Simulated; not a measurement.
# Sn2O3: a trial structure relaxed

Aim: relax Sn2O3 from this start, tetradymite type (R-3m, No. 166), and see where it ends.

Program: an electronic-structure code. Level of theory: DFT PBE, scalar-relativistic, plane waves, PAW. These are calculated values, not measurements.

1 further run of the same task is left out (it didn't finish).

### 1 Starting point

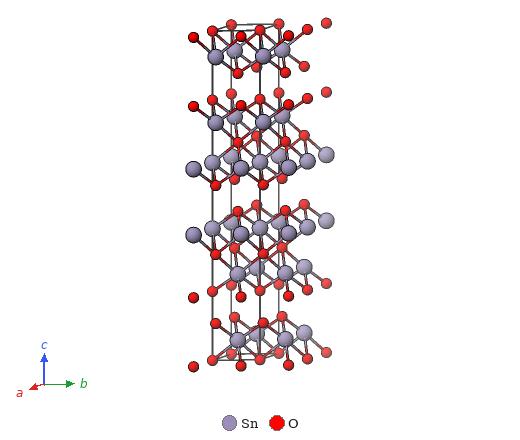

Start, viewed slightly off an axis; tin purple, oxygen red. 2×2×1 cells are drawn. Atoms on the faces are drawn again on the opposite ones. The cell drawn here is the conventional one.

Structure file:

```cif
data_structure
_symmetry_space_group_name_H-M 'R-3m:H'
_symmetry_Int_Tables_number 166
_cell_length_a 3.3451
_cell_length_b 3.3451
_cell_length_c 23.2595
_cell_angle_alpha 90.000
_cell_angle_beta 90.000
_cell_angle_gamma 120.000
_cell_volume 225.40
loop_
_atom_site_label
_atom_site_type_symbol
_atom_site_symmetry_multiplicity
_atom_site_Wyckoff_symbol
_atom_site_fract_x
_atom_site_fract_y
_atom_site_fract_z
_atom_site_occupancy
Sn1 Sn 6 c 0.33333 0.66667 0.06667 1
O1 O 3 a 0.00000 0.00000 0.00000 1
O2 O 6 c 0.00000 0.00000 0.20950 1
```

### 2 Quick check of gap, pressure and forces

Input file input.yaml:

```yaml
crystal:
  lattice:
    - [1.6725577482, 0.9656516661, 7.753153577]
    - [-1.6725577482, 0.9656516661, 7.753153577]
    - [0.0, -1.9313033322, 7.753153577]
  atoms:
    - { symbol: Sn, position: [0.4, 0.4, 0.4] }
    - { symbol: Sn, position: [0.6, 0.6, 0.6] }
    - { symbol: O, position: [0.0, 0.0, 0.0] }
    - { symbol: O, position: [0.2095, 0.2095, 0.2095] }
    - { symbol: O, position: [0.7905, 0.7905, 0.7905] }
basis:
  ecutwfc: 420
kpoints:
  mp_grid: { grid: [6, 6, 6] }
hamiltonian:
  xc: pbe
scf:
  occupations: { method: gaussian, width: 0.1 }
  lower_state_search: "off"
output:
  forces: true
  stress: true
  eigenvalues: true
```

The run is started by

```
> dft run input.yaml --threads 1 --pin off --max-ram 2560MiB --backend cpu --events-out ev --progress --plain --runs-dir out
```

The program printed, shortened:

```text
[...]
SCF converged after 6 iterations
Free energy (F): -13747.049298 eV
[...]
E sigma→0 (E₀):  -13747.045542 eV
Entropy (-TS):   -0.007511 eV (-1.502 meV/atom)
Fermi energy:    9.555430 eV
[...]
--- Forces (eV/Å), atoms counted from 1 ---
  atom   1  Sn    -0.00000000    -0.00000000     3.04047507
  atom   2  Sn    -0.00000000     0.00000000    -3.04047507
  atom   3  O      0.00000000     0.00000000    -0.00000000
  atom   4  O      0.00000000    -0.00000000     3.17024546
  atom   5  O     -0.00000000     0.00000000    -3.17024546
[...]
--- Stress (GPa, compression-positive) ---
       -1.758347       0.000000      -0.000000
        0.000000      -1.758347       0.000000
        0.000000       0.000000     -13.940269
  P = ⅓ Tr σ = -5.8190 GPa (-58.190 kbar)
--- Band table (eV; the first three rows and the last of 32) ---
[...]
```

Wall time 1.8 s (1 thread of Intel Xeon 6975P-C (Granite Rapids), shared host); peak memory 0.39 GiB.

Read-out: pressure -5.8 GPa, largest force 3.17 eV/Å, gap on this mesh none (metal). Stress or forces are large, so a loose relaxation on a coarse mesh comes first.

### 3 A loose first relaxation

Edit input.yaml of step 2 so:

```diff
@@ -24 +24,6 @@
   eigenvalues: true
+relax:
+  adjacent_minimum: "off"
+  f_tol: 0.04
+  max_steps: 70
+  cell: { stress_tol: 0.4 }
```

The run is started by

```
> dft run input.yaml --threads 1 --pin off --max-ram 2560MiB --backend cpu --events-out ev --progress --plain --runs-dir out
```

The program printed:

```text
Warning: RAYON_NUM_THREADS=1 ignored (pool sized by the plan → 1); use --threads N
basis.fft_grid_basis auto: the FFT boxes are laid along the combinations [[1, 0, -1], [0, 1, -1], [0, 0, 1]] of the cell's own vectors, 3.345, 3.345 and 7.990 Å long. The dense box has 24×24×54 points. Along the cell's own vectors, as sized, it would have 54×54×54, 5.06 times as many. Of the 12 symmetry operations that the crystal satisfies within crystal.symmetry.tolerance (time reversal apart; of a slab, those that keep its plane) the dense box along the cell's own vectors carries 12, and the one as laid loses 8 of those. basis.fft_grid_basis: typed keeps the cell's own vectors: state it where this run's energies or levels are differenced outside the engine with another run's, or held beside a run that keeps those vectors.
Engine: dft, x86_64-unknown-linux-gnu
Pseudopotentials: kind: paw
Pseudopotential: Sn, paw, valence charge 14, recommended cutoff 420 eV (normal), Sn.paw
Pseudopotential: O, paw, valence charge 6, recommended cutoff 420 eV (normal), O.paw
Functional definition: PBE
  parameter kappa = 0.804
  parameter beta = 0.06672455060314922
  exchange = pbe_x(kappa = kappa, mu = beta*pi^2/3)
  correlation = pbe_c(beta = beta)
Crystal: 5 atoms, lattice volume = 75.133 Å³
Basis set: ecut = 420 eV, 1507 PW (Γ), FFT grids on a1−a3, a2−a3, a3, exchange–correlation on 48×48×108 points (8 copies of the dense FFT grid, shifted against one another)
Bands: 28, of which v1, the nominal top of the filled ones, is band 23 counted from 1 (22 counted from 0)
Symmetry: 12 space group operations
Space group: R-3m (ITA 166), of the structure as read, at distance tolerance 4.2e-5 Å
k-points: 32 of 216
Non-local potential: Sn, projectors of the file, l = 0: 2, l = 1: 2, l = 2: 2, l = 3: 2
Non-local potential: O, projectors of the file, l = 0: 2, l = 1: 2, l = 2: 1
PAW form: soft (Blöchl's): semilocal exchange-correlation on the pseudo side does not see the compensation charge
PAW one-centre angular grid: Sn, 590 points (default); XC on 64 Gauss nodes
PAW one-centre angular grid: O, 110 points (default); XC on 64 Gauss nodes
Initial density: superposition of atomic densities (neutral atoms: chi_scale 0, normalization atom), corrected by the library's trained network
Initial wavefunctions: pseudopotential atomic-orbital guess
Functional: x = pbe(κ = 0.804, μ = 0.2195149727645171), c = pbe(β = 0.06672455060314922)
SCF iter   1: F=—  HF=-13747.055290 eV  |F-HF|=—  |Δ(HF+E_count)|=         —  Δρ=5.11e-3  dr2=3.33e-2  ethr=1.77e-3  ⟨swp⟩=6.4  Hψ=4045  notcnv=0
preconditioner: auto → LDOS  [metal: Δε(μ)=0.051 eV  Ē_g=16.986 eV  σ=0.100 eV  W_gap=0.27  n_scr=24 (ndim 8)  ℏωp=29.1 eV  f_vac=0.025  D(μ)=1.53/eV (n_scr^D=4)  β→1.0]
SCF iter   2: F=—  HF=-13747.052174 eV  |F-HF|=—  |Δ(HF+E_count)|=   3.12e-3  Δρ=3.62e-3  dr2=9.38e-3  ethr=7.23e-5  ⟨swp⟩=2.8  Hψ=1833  notcnv=0
SCF iter   3: F=—  HF=-13747.049432 eV  |F-HF|=—  |Δ(HF+E_count)|=   2.74e-3  Δρ=7.33e-4  dr2=4.28e-4  ethr=2.04e-5  ⟨swp⟩=3.1  Hψ=1656  notcnv=0  defer=1
SCF iter   4: F=—  HF=-13747.049352 eV  |F-HF|=—  |Δ(HF+E_count)|=   8.00e-5  Δρ=1.35e-4  dr2=3.33e-5  ethr=9.30e-7  ⟨swp⟩=2.0  Hψ=1610  notcnv=0  defer=1
SCF iter   5: F=—  HF=-13747.049297 eV  |F-HF|=—  |Δ(HF+E_count)|=   5.44e-5  Δρ=3.50e-5  dr2=9.76e-7  ethr=7.24e-8  ⟨swp⟩=2.0  Hψ=1428  notcnv=0  defer=1
SCF iter   6: F=-13747.049298 eV  HF=-13747.049298 eV  |F-HF|=2.48e-9  |Δ(HF+E_count)|=   2.50e-7  Δρ=5.18e-6  dr2=1.81e-8  ethr=2.17e-10  ⟨swp⟩=7.9  Hψ=4281  notcnv=0
SCF 1 converged in 6 iterations: F = -13747.049298 eV  dr2 = 1.81e-8
relax step   1: F+E_penalty+E_count = -13747.04929755 eV  Δ(F+E_penalty+E_count) = +0.000e0 eV  max|allowed force component| = 3.170e0 eV/Å  Δτ_max = 0.0000 Å  P = -5.819 GPa  Ω = 75.133 Å³  (6 SCF iters, dr2 threshold 1.00e-7 eV, accepted)
Crystal: 5 atoms, lattice volume = 75.250 Å³
Basis set: ecut = 420 eV, 1459 PW (Γ), FFT grids on a1−a3, a2−a3, a3, exchange–correlation on 48×48×108 points (8 copies of the dense FFT grid, shifted against one another)
Initial density: handed on by an earlier stage of this run
Initial wavefunctions: those handed on with the density
iter 1 solved again at ethr=2.94e-3 eV; its pass at ethr=3.10e-3 eV (dr2=1.35e0 eV) is discarded
SCF iter   1: F=—  HF=-13748.460002 eV  |F-HF|=—  |Δ(HF+E_count)|=         —  Δρ=4.13e-2  dr2=1.36e0  ethr=2.94e-3  ⟨swp⟩=1.0  Hψ=4824  notcnv=0
preconditioner: auto → LDOS  [metal: Δε(μ)=0.046 eV  Ē_g=17.613 eV  σ=0.100 eV  W_gap=0.25  n_scr=24 (ndim 8)  ℏωp=29.0 eV  f_vac=0.017  D(μ)=2.25/eV (n_scr^D=16)  β→1.0]
SCF iter   2: F=—  HF=-13748.259133 eV  |F-HF|=—  |Δ(HF+E_count)|=   2.01e-1  Δρ=1.42e-2  dr2=9.86e-2  ethr=2.94e-3  ⟨swp⟩=3.2  Hψ=1799  notcnv=0
SCF iter   3: F=—  HF=-13748.223047 eV  |F-HF|=—  |Δ(HF+E_count)|=   3.61e-2  Δρ=4.99e-3  dr2=4.07e-2  ethr=2.14e-4  ⟨swp⟩=2.0  Hψ=2036  notcnv=0  defer=12
SCF iter   4: F=—  HF=-13748.215491 eV  |F-HF|=—  |Δ(HF+E_count)|=   7.56e-3  Δρ=3.82e-3  dr2=9.36e-3  ethr=8.85e-5  ⟨swp⟩=2.0  Hψ=1768  notcnv=0  defer=12
SCF iter   5: F=—  HF=-13748.213576 eV  |F-HF|=—  |Δ(HF+E_count)|=   1.91e-3  Δρ=6.28e-4  dr2=3.27e-4  ethr=2.04e-5  ⟨swp⟩=2.0  Hψ=1114  notcnv=0  defer=12
SCF iter   6: F=—  HF=-13748.213541 eV  |F-HF|=—  |Δ(HF+E_count)|=   3.56e-5  Δρ=1.20e-4  dr2=4.57e-6  ethr=7.10e-7  ⟨swp⟩=3.0  Hψ=1651  notcnv=0  defer=12
SCF iter   7: F=—  HF=-13748.213543 eV  |F-HF|=—  |Δ(HF+E_count)|=   2.31e-6  Δρ=2.90e-5  dr2=6.36e-7  ethr=1.09e-9  ⟨swp⟩=8.2  Hψ=4296  notcnv=0
SCF iter   8: F=-13748.213543 eV  HF=-13748.213543 eV  |F-HF|=1.91e-8  |Δ(HF+E_count)|=   1.39e-8  Δρ=7.42e-6  dr2=3.85e-8  ethr=1.09e-9  ⟨swp⟩=6.0  Hψ=3576  notcnv=0
SCF 2 converged in 8 iterations: F = -13748.213543 eV  dr2 = 3.85e-8
relax step   2: F+E_penalty+E_count = -13748.21354313 eV  Δ(F+E_penalty+E_count) = -1.164e0 eV  max|allowed force component| = 5.516e-1 eV/Å  Δτ_max = 0.1946 Å  P = -1.467 GPa  Ω = 75.250 Å³  energy of the carried Pulay correction = -3.743e-4 eV  (8 SCF iters, dr2 threshold 5.00e-7 eV, accepted)
Crystal: 5 atoms, lattice volume = 75.578 Å³
iter 1 solved again at ethr=4.36e-4 eV; its pass at ethr=3.10e-3 eV (dr2=2.01e-1 eV) is discarded
SCF iter   1: F=—  HF=-13748.386054 eV  |F-HF|=—  |Δ(HF+E_count)|=         —  Δρ=2.40e-2  dr2=2.02e-1  ethr=4.36e-4  ⟨swp⟩=1.0  Hψ=5147  notcnv=0
preconditioner: auto → LDOS  [metal: Δε(μ)=0.080 eV  Ē_g=17.847 eV  σ=0.100 eV  W_gap=0.42  n_scr=22 (ndim 8)  ℏωp=29.0 eV  f_vac=0.105  D(μ)=2.48/eV (n_scr^D=22)  β→1.0]
SCF iter   2: F=—  HF=-13748.399110 eV  |F-HF|=—  |Δ(HF+E_count)|=   1.31e-2  Δρ=1.42e-2  dr2=1.79e-1  ethr=4.36e-4  ⟨swp⟩=3.0  Hψ=1918  notcnv=0
SCF iter   3: F=—  HF=-13748.339073 eV  |F-HF|=—  |Δ(HF+E_count)|=   6.00e-2  Δρ=2.54e-3  dr2=5.13e-3  ethr=3.90e-4  ⟨swp⟩=2.2  Hψ=1912  notcnv=0  defer=10
SCF iter   4: F=—  HF=-13748.338481 eV  |F-HF|=—  |Δ(HF+E_count)|=   5.92e-4  Δρ=8.03e-4  dr2=6.05e-4  ethr=1.12e-5  ⟨swp⟩=2.0  Hψ=1448  notcnv=0  defer=10
SCF iter   5: F=—  HF=-13748.338442 eV  |F-HF|=—  |Δ(HF+E_count)|=   3.91e-5  Δρ=2.62e-4  dr2=9.73e-5  ethr=1.32e-6  ⟨swp⟩=2.5  Hψ=1657  notcnv=0  defer=10
SCF iter   6: F=—  HF=-13748.338423 eV  |F-HF|=—  |Δ(HF+E_count)|=   1.91e-5  Δρ=7.06e-5  dr2=6.73e-6  ethr=2.11e-7  ⟨swp⟩=2.1  Hψ=1542  notcnv=0  defer=10
SCF iter   7: F=-13748.338423 eV  HF=-13748.338423 eV  |F-HF|=8.12e-8  |Δ(HF+E_count)|=   1.44e-7  Δρ=1.49e-5  dr2=1.77e-7  ethr=1.09e-9  ⟨swp⟩=6.2  Hψ=4491  notcnv=0
SCF 3 converged in 7 iterations: F = -13748.338423 eV  dr2 = 1.77e-7
relax step   3: F+E_penalty+E_count = -13748.33842290 eV  Δ(F+E_penalty+E_count) = -1.249e-1 eV  max|allowed force component| = 4.244e-1 eV/Å  Δτ_max = 0.1949 Å  P = +2.798 GPa  Ω = 75.578 Å³  energy of the carried Pulay correction = -1.424e-3 eV  (7 SCF iters, dr2 threshold 5.00e-7 eV, accepted)
[... 12 lines left out ...]
relax step   4: F+E_penalty+E_count = -13748.36935504 eV  Δ(F+E_penalty+E_count) = -3.093e-2 eV  max|allowed force component| = 6.763e-2 eV/Å  Δτ_max = 0.0944 Å  P = +0.139 GPa  Ω = 80.064 Å³  energy of the carried Pulay correction = -1.533e-2 eV  (7 SCF iters, dr2 threshold 5.00e-7 eV, accepted)
[... 12 lines left out ...]
relax step   5: F+E_penalty+E_count = -13748.36903243 eV  Δ(F+E_penalty+E_count) = +3.226e-4 eV  max|allowed force component| = 2.135e-2 eV/Å  Δτ_max = 0.0313 Å  P = +0.066 GPa  Ω = 80.880 Å³  energy of the carried Pulay correction = -1.777e-2 eV  (7 SCF iters, dr2 threshold 2.86e-7 eV, accepted)
[... 12 lines left out ...]
relax step   6: F+E_penalty+E_count = -13748.39796896 eV  Δ(F+E_penalty+E_count) = -2.894e-2 eV  max|allowed force component| = 1.964e-2 eV/Å  Δτ_max = 0.0000 Å  P = +0.634 GPa  Ω = 80.880 Å³  stress off target by 7.30e-1 GPa  SCF on the basis re-selected at this cell (its energy is not comparable with the rows above)  (7 SCF iters)
[... 14 lines left out ...]
relax step   7: F+E_penalty+E_count = -13748.39613546 eV  Δ(F+E_penalty+E_count) = +1.833e-3 eV  max|allowed force component| = 6.091e-3 eV/Å  Δτ_max = 0.0555 Å  P = +0.170 GPa  Ω = 82.770 Å³  energy of the carried Pulay correction = -6.963e-3 eV  (8 SCF iters, dr2 threshold 5.00e-7 eV, accepted)
[... 9 lines left out ...]
relax step   8: F+E_penalty+E_count = -13748.40323644 eV  Δ(F+E_penalty+E_count) = -7.101e-3 eV  max|allowed force component| = 6.405e-3 eV/Å  Δτ_max = 0.0000 Å  P = +0.205 GPa  Ω = 82.770 Å³  stress off target by 4.14e-1 GPa  SCF on the basis re-selected at this cell (its energy is not comparable with the rows above)  (6 SCF iters)
[... 13 lines left out ...]
relax step   9: F+E_penalty+E_count = -13748.40007698 eV  Δ(F+E_penalty+E_count) = +3.159e-3 eV  max|allowed force component| = 3.118e-2 eV/Å  Δτ_max = 0.0377 Å  P = +0.016 GPa  Ω = 84.151 Å³  energy of the carried Pulay correction = -4.980e-3 eV  (7 SCF iters, dr2 threshold 4.28e-7 eV, accepted)
iter 1 solved again at ethr=1.01e-7 eV; its pass at ethr=3.10e-3 eV (dr2=4.63e-5 eV) is discarded
SCF iter   1: F=—  HF=-13748.405024 eV  |F-HF|=—  |Δ(HF+E_count)|=         —  Δρ=1.84e-4  dr2=3.55e-6  ethr=1.01e-7  ⟨swp⟩=3.2  Hψ=6588  notcnv=0
preconditioner: auto → LDOS  [insulator: Δε(μ)=0.164 eV  Ē_g=17.646 eV  σ=0.100 eV  W_gap=0.54  n_scr=30 (ndim 8)  ℏωp=27.5 eV  f_vac=0.165  D(μ)=4.69/eV (n_scr^D=44)  ε∞_Penn≈3.4  β→1.0]
SCF iter   2: F=—  HF=-13748.405308 eV  |F-HF|=—  |Δ(HF+E_count)|=   2.84e-4  Δρ=3.65e-5  dr2=6.33e-7  ethr=7.71e-9  ⟨swp⟩=2.1  Hψ=1369  notcnv=0
SCF iter   3: F=—  HF=-13748.405308 eV  |F-HF|=—  |Δ(HF+E_count)|=   1.45e-7  Δρ=8.66e-6  dr2=6.91e-8  ethr=1.38e-9  ⟨swp⟩=2.9  Hψ=1634  notcnv=0
SCF iter   4: F=—  HF=-13748.405308 eV  |F-HF|=—  |Δ(HF+E_count)|=   2.91e-8  Δρ=4.41e-6  dr2=3.68e-8  ethr=1.50e-10  ⟨swp⟩=2.0  Hψ=1640  notcnv=0
SCF iter   5: F=—  HF=-13748.405308 eV  |F-HF|=—  |Δ(HF+E_count)|=   9.30e-9  Δρ=2.67e-6  dr2=9.01e-9  ethr=8.00e-11  ⟨swp⟩=2.2  Hψ=1561  notcnv=0
SCF iter   6: F=-13748.405308 eV  HF=-13748.405308 eV  |F-HF|=1.14e-9  |Δ(HF+E_count)|=   1.29e-9  Δρ=9.57e-7  dr2=1.35e-9  ethr=6.96e-12  ⟨swp⟩=5.4  Hψ=3163  notcnv=0
SCF 10 converged in 6 iterations: F = -13748.405308 eV  dr2 = 1.35e-9
relax step  10: F+E_penalty+E_count = -13748.40530755 eV  Δ(F+E_penalty+E_count) = -5.231e-3 eV  max|allowed force component| = 3.137e-2 eV/Å  Δτ_max = 0.0000 Å  P = +0.036 GPa  Ω = 84.151 Å³  stress off target by 2.99e-1 GPa  SCF on the basis re-selected at this cell (its energy is not comparable with the rows above)  (6 SCF iters)
basis re-selected at this cell: Δ(F+E_penalty+E_count) = -5.231e-3 eV, ΔP = +0.020 GPa vs the last step (what re-selecting the basis moved, of the pressure what is left beyond the Pulay correction that the steps carried, after the strain that the cell walked since its last selection, with what the two solves' SCF thresholds leave and, on support functions, any second-order correction that the steps lacked; it is no measure of the basis error at this ecutwfc). This SCF's stress stands 2.99e-1 GPa from its target on what of the cell is left free (relax.cell.stress_tol is 4.00e-1 GPa) and its largest allowed force component is 3.14e-2 eV/Å (relax.f_tol is 4.00e-2 eV/Å): within both
SCF converged after 6 iterations
Free energy (F): -13748.405308 eV
Harris-Foulkes:  -13748.405308 eV  (|F-HF|=1.14e-9)
Internal energy: -13748.381843 eV  (E = F + TS)
E sigma→0 (E₀):  -13748.393576 eV
Entropy (-TS):   -0.023464 eV (-4.693 meV/atom)
Fermi energy:    8.377061 eV
--- Per-component energies (eV) ---
  E_band       = -257.452433
  E_kinetic    = 893.665108
  E_local      = -3822.348927  (includes V_loc(G=0)·N_el)
  E_nonlocal   = 80.713918
  E_hartree    = 1941.955437
  E_xc         = -984.401621
  E_vxc        = -471.913704  (∫ρ·V_xc dr)
  E_paw        = -8749.081105  (= ΣΔE_a)
  E_vpaw       = -821.487314  (= ΣTr[D̂ρ^β])
  E_aug_tail   = 0.007015  (compensation charges beyond the density's cutoff)
  E_ewald      = -3108.891668
  E_smearing   = -0.023464  (= −TS)
  E_closure    = -0.000000  (closes the sum)
  Σ components = -13748.405308   (vs F -13748.405308, Δ=0.00e0)
--- Forces (eV/Å), atoms counted from 1 ---
  atom   1  Sn     0.00000000    -0.00000000    -0.03136771
  atom   2  Sn    -0.00000000     0.00000000     0.03136771
  atom   3  O      0.00000000     0.00000000    -0.00000000
  atom   4  O      0.00000000    -0.00000000    -0.02293153
  atom   5  O     -0.00000000     0.00000000     0.02293153
  max |Σ_I F_I| component: 1.39e-17 eV/Å
--- Stress (GPa, compression-positive) ---
       -0.095950       0.000000       0.000000
        0.000000      -0.095950      -0.000000
        0.000000      -0.000000       0.299361
  P = ⅓ Tr σ = 0.0358 GPa (0.358 kbar)
--- Band table (eV; the first three rows and the last of 32) ---
  k-point 0: bands = ["-13.6833", "-13.6800", "-13.5707", "-13.5707", "-13.5563", "-13.5563", "-13.4906", "-13.4906", "-13.4667", "-13.4667", "-11.2189", "-10.7751", "-10.0416", "0.8627", "2.2105", "4.5189", "4.5189", "4.5221", "4.5221", "4.9233", "4.9233", "5.5526", "5.8052", "7.7368", "9.4086", "13.5757", "14.4056", "14.4056"]
  k-point 1: bands = ["-13.7406", "-13.7254", "-13.5693", "-13.5580", "-13.5418", "-13.5282", "-13.5096", "-13.4929", "-13.4860", "-13.4644", "-11.0359", "-10.5642", "-9.8690", "0.8501", "1.5440", "3.5334", "3.8589", "4.0698", "4.3341", "4.8859", "5.0363", "5.5272", "6.9850", "8.3156", "10.2266", "12.3749", "14.1661", "14.7337"]
  k-point 2: bands = ["-13.9043", "-13.8464", "-13.5727", "-13.5290", "-13.5252", "-13.5123", "-13.4989", "-13.4774", "-13.4477", "-13.4395", "-10.5910", "-10.1239", "-9.5755", "0.1221", "0.8256", "2.2794", "3.4712", "3.6551", "3.9219", "4.7728", "5.0701", "5.4481", "8.0237", "8.6355", "11.1136", "12.0418", "13.2862", "14.3899"]
  k-point 31: bands = ["-13.6835", "-13.6798", "-13.5707", "-13.5707", "-13.5563", "-13.5563", "-13.4907", "-13.4907", "-13.4666", "-13.4666", "-11.2007", "-10.8076", "-10.0268", "0.8396", "2.2738", "4.5112", "4.5112", "4.5313", "4.5313", "4.9225", "4.9225", "5.0914", "6.4808", "7.4069", "9.5145", "12.9925", "14.4099", "14.4099"]
--- Relaxed structure (7 steps of the walk, 7 accepted, 3 SCFs on fresh bases) ---
  F+E_penalty+E_count = -13748.40530755 eV   max|allowed force component| = 3.137e-2 eV/Å   (the final SCF, on the basis selected at the relaxed cell)
  cell:  # Å, volume = 84.1507 Å³
    - [1.7321178305268776, 1.0000386957228433, 8.096776440318408]
    - [-1.7321178305268776, 1.0000386957228433, 8.096776440318408]
    - [2.8286092875748917e-33, -2.0000773914456866, 8.096776440318408]
  atoms:
    - { symbol: Sn, position: [0.39627343424636224, 0.39627343424636224, 0.39627343424636224] }
    - { symbol: Sn, position: [0.6037265657536377, 0.6037265657536377, 0.6037265657536377] }
    - { symbol: O, position: [-5.9665131398847475e-19, -5.966513139884747e-19, -5.966513139884743e-19] }
    - { symbol: O, position: [0.2356569312529306, 0.2356569312529306, 0.2356569312529306] }
    - { symbol: O, position: [0.7643430687470694, 0.7643430687470694, 0.7643430687470694] }
```

It took 22 s on 1 thread of Intel Xeon 6975P-C (Granite Rapids), shared host; peak memory 0.43 GiB.

The steps of the relaxation:

| step | energy from step 1 (eV/cell) | largest force component (eV/Å) | pressure (GPa) | volume (Å³) |
| --- | --- | --- | --- | --- |
| 1 | 0.0000 | 3.1702 | -5.82 | 75.13 |
| 2 | -1.1642 | 0.5516 | -1.47 | 75.25 |
| 3 | -1.2891 | 0.4244 | 2.80 | 75.58 |
| 4 | -1.3201 | 0.0676 | 0.14 | 80.06 |
| 5 | -1.3197 | 0.0213 | 0.07 | 80.88 |
| 6 | -1.3487 | 0.0196 | 0.63 | 80.88 |
| 7 | -1.3468 | 0.0061 | 0.17 | 82.77 |
| 8 | -1.3539 | 0.0064 | 0.20 | 82.77 |
| 9 | -1.3508 | 0.0312 | 0.02 | 84.15 |
| 10 | -1.3560 | 0.0314 | 0.04 | 84.15 |

Step 1 is the start. Steps 6, 8, 10 each repeat the geometry before them on a plane-wave basis chosen anew, so the energy can jump there without any move. The walk judges its steps with a correction for the finite basis (Pulay term) that this column leaves out, so accepted steps can climb here and lower ones be refused.

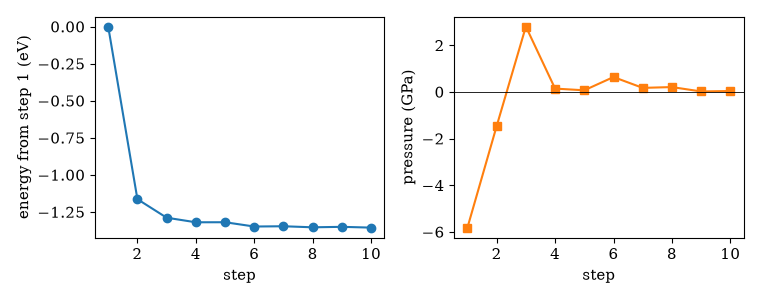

Energy and pressure along the relaxation.

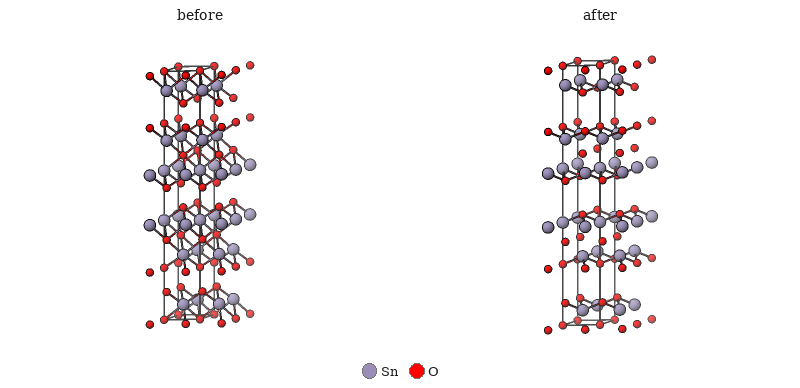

Before and after, at one scale.

Lengths and angles in the start's conventional setting:

|  | before | after | change |
| --- | --- | --- | --- |
| a (Å) | 3.345 | 3.464 | +3.6 % |
| b (Å) | 3.345 | 3.464 | +3.6 % |
| c (Å) | 23.259 | 24.290 | +4.4 % |
| volume (Å³/atom) | 15.03 | 16.83 | +12.0 % |
| shortest distance (Å) | 2.345 | 2.171 | -7.4 % |
| space group (0.01 Å) | R-3m | R-3m | same |

The end holds layers, chains or molecules that no bond joins, and this functional has no dispersion term, so the space between them comes out too large.

The run keeps the 12 symmetry operations of the start, so it could not have lowered the symmetry.

(Continued in part 2 of 2.)
